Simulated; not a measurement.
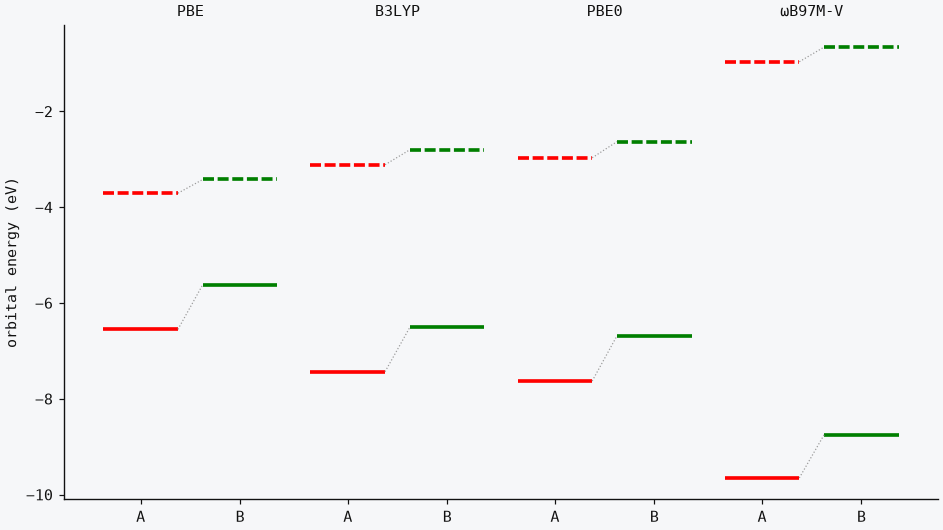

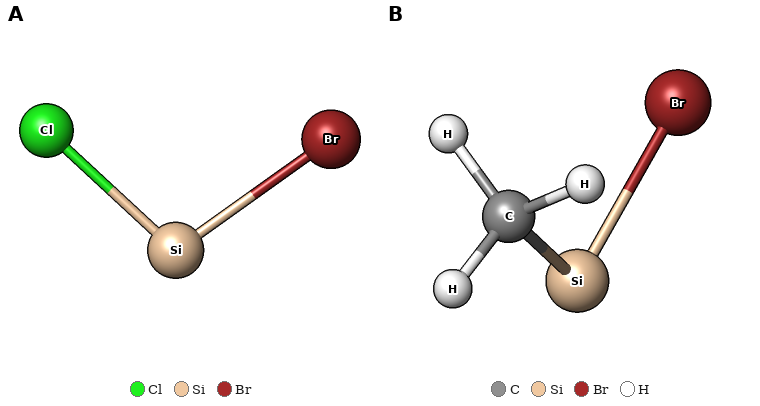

One change: A, SiBrCl (SMILES Cl[Si]Br), becomes B, CH₃BrSi (SMILES C[Si]Br). Cl on Si is replaced by CH₃. HOMO (solid) and LUMO (dashed) computed in def2-TZVPP at PBE0-D4/def2-TZVP geometries, both minima by their frequencies, gas phase.

Question: What does the change do to HOMO and LUMO?

Answer: PBE: the HOMO rises by 0.94 eV, the LUMO rises by 0.29 eV, and the separation goes from 2.84 to 2.19 eV. B3LYP: the HOMO rises by 0.93 eV, the LUMO rises by 0.31 eV, and the separation goes from 4.32 to 3.70 eV. PBE0: the HOMO rises by 0.95 eV, the LUMO rises by 0.34 eV, and the separation goes from 4.66 to 4.05 eV. ωB97M-V: the HOMO rises by 0.90 eV, the LUMO rises by 0.31 eV, and the separation goes from 8.69 to 8.09 eV.

Question: Do the functionals agree on the effect?

Answer: They agree on the direction for both levels; the HOMO shift lies between 0.90 and 0.95 eV and the LUMO shift between 0.29 and 0.34 eV, while the separations themselves differ by up to 5.9 eV between functionals.
